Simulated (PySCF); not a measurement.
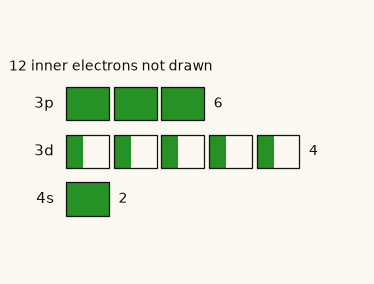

The outer shells of the nominal configuration: a box for each of the 2l + 1 orbitals, shaded by the share of the shell that is filled, with the electron count at the right.

# Atomic calculation, with input and output: V⁻

V⁻, configuration 1s2 2s2 2p6 3s2 3p6 3d4 4s2, multiplicity 5. Computed at this level: unrestricted PBE, x2c-TZVPPall plus 1 even-tempered diffuse shell per l, spin-free X2C-1e, Gaussian nucleus (PySCF).

**Key numbers**

```tsv
quantity	value
outcome	converged; a filled orbital lies above zero
total energy	−948.979609 hartree
⟨S²⟩	6.050
⟨L²⟩	6.04
SCF iterations	9
hardware	1 CPU thread, shared host
CPU time	2.4 s (integrals apart)
```

**Notes**

The highest filled orbital (3d, 1.99 eV) lies above zero. That is common for anions, where the functional's self-interaction leaves the outer electrons unbound; only the finite basis holds them, so such levels depend on it.

**Input file**
```python
from pyscf import gto, scf, dft, mp, cc
import basis_set_exchange as bse
mol = gto.M(atom="V 0 0 0", charge=-1, spin=4, symmetry="D2h",
            basis=gto.basis.parse(bse.get_basis("x2c-TZVPPall", elements=["V"], fmt="nwchem", augment_diffuse=1)),
            nucmod="G")
mf = dft.UKS(mol, xc="PBE").sfx2c1e()
mf.irrep_nelec = {'Ag': (5, 4), 'B1g': (1, 0), 'B2g': (1, 0), 'B3g': (1, 0), 'B1u': (2, 2), 'B2u': (2, 2), 'B3u': (2, 2)}
mf.kernel()
```

The script is an equivalent of what the driver set up; the driver started from orbitals of its own, so the log can be shorter than this script's would be, and it computed the properties (radii, ⟨L²⟩, response) afterwards. It held the occupations shell by shell, which the script's counts by irreducible representation don't always enforce.

**Log (extracts)**
```
damping factor = 0
level_shift factor = 0
DIIS = <class 'pyscf.scf.diis.CDIIS'>
diis_start_cycle = 1
diis_space = 10
diis_damp = 0
SCF conv_tol = 1e-09
SCF conv_tol_grad = None
number electrons alpha = 14  beta = 10
XC functionals = PBE
    J. P. Perdew, K. Burke, and M. Ernzerhof.,  Phys. Rev. Lett. 77, 3865 (1996)
    J. P. Perdew, K. Burke, and M. Ernzerhof.,  Phys. Rev. Lett. 78, 1396 (1997)
    J. P. Perdew, K. Burke, and M. Ernzerhof.,  Phys. Rev. Lett. 77, 3865 (1996)
    J. P. Perdew, K. Burke, and M. Ernzerhof.,  Phys. Rev. Lett. 78, 1396 (1997)
cycle= 1 E= -948.957660539866  delta_E= -0.00666  |g|= 0.228  |ddm|= 1.12
cycle= 2 E= -948.836105118923  delta_E= 0.122  |g|= 0.595  |ddm|= 0.763
cycle= 3 E= -948.978335794137  delta_E= -0.142  |g|= 0.0432  |ddm|= 0.499
cycle= 4 E= -948.978943262008  delta_E= -0.000607  |g|= 0.0308  |ddm|= 0.121
cycle= 5 E= -948.979607367021  delta_E= -0.000664  |g|= 0.00157  |ddm|= 0.0626
cycle= 6 E= -948.979608965024  delta_E= -1.6e-06  |g|= 0.000329  |ddm|= 0.00348
cycle= 7 E= -948.979609056066  delta_E= -9.1e-08  |g|= 4.28e-05  |ddm|= 0.00143
cycle= 8 E= -948.979609058398  delta_E= -2.33e-09  |g|= 1.03e-05  |ddm|= 0.000279
cycle= 9 E= -948.979609058549  delta_E= -1.51e-10  |g|= 3.26e-06  |ddm|= 7.05e-05
converged SCF energy = -948.979609058549  <S^2> = 6.0501371  2S+1 = 5.0200148
```

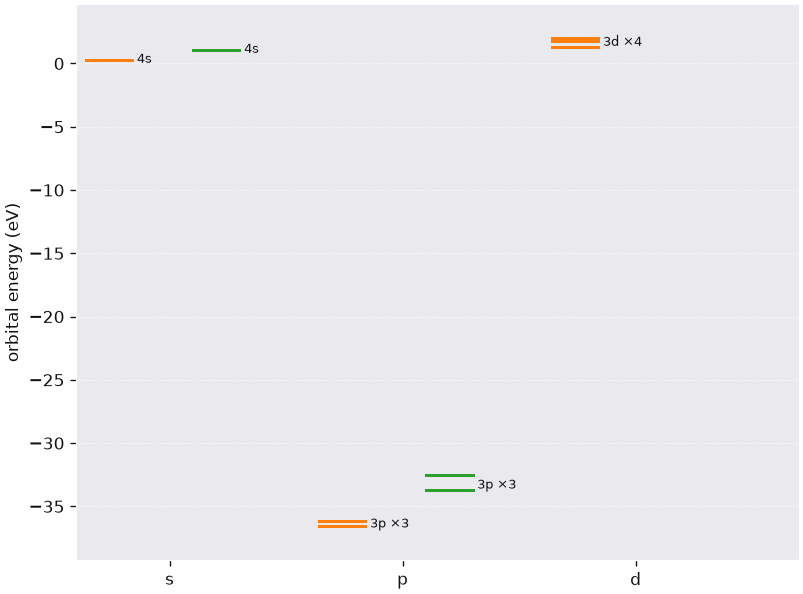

Orbital energies of the mean field, from the top down to −36.6 eV, by angular momentum, α spin at the left of each column and β at the right; ×n counts the orbitals under one label. The highest filled orbital is 3d α at 1.99 eV, the lowest empty one d α at 2.00 eV. A filled level above zero isn't a property of the atom (see the remarks).
